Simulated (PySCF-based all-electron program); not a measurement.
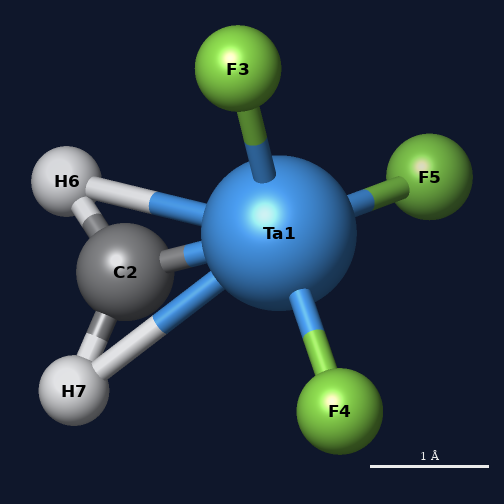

Source: calculation with PySCF-based all-electron program.

Atoms carry their numbers in the input. The species is neutral and a spin singlet. Geometry: a fixed input geometry, not necessarily a minimum.

Q: What is the geometry at C2?

A: C2 has 3 neighbours (Ta1 at 1.54, H6 at 1.10, H7 at 1.10 Å); the arrangement is trigonal planar.

Q: What is the dihedral angle F3–Ta1–H7–C2?

A: 70° in size, that is gauche.
